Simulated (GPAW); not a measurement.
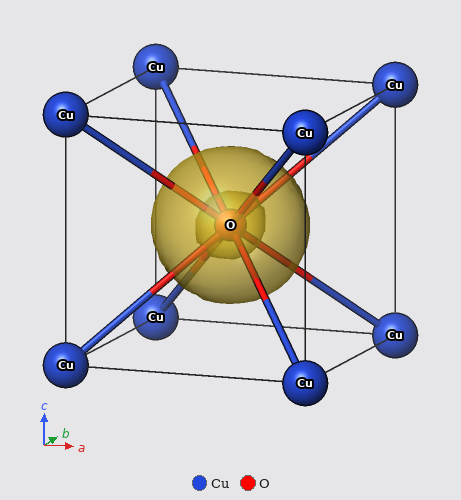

The picture shows: CuO. Isosurface of the electron localisation function at 0.7 (yellow), seen slightly off an axis. Core shells and regions of very low density are left out. Sticks mark near contacts.

Space group Pm-3m; a generated structure, not necessarily the stable one; built by placing these elements on a known structure type; computed pressure about 19 GPa in this cell; spin-polarised.

These are results of GPAW 26.7.0, GPAW Kohn-Sham DFT of a periodic cell, PBE, DFT+U, GPAW PAW data sets (gpaw-data 1.2.1), not measurements.

In a PAW calculation such maps are meaningful between the atoms, not at the nuclei.

Question: What do the ELF domains correspond to?

Answer: At this value the surface marks out one region wrapped around O (its valence shell), counted in one cell of 2 atoms. Any copies at cell faces, edges or corners count once. Profiles from the grid: Cu–O (2.21 Å): the ELF is about 0.10 at the midpoint: no localised pair shows between them.

Timing: the PBE+U single point behind this (2 atoms in its input) took 23 s of wall time on one thread of Intel Xeon Platinum 8375C (Ice Lake). The host was shared with other jobs, which can slow a run.
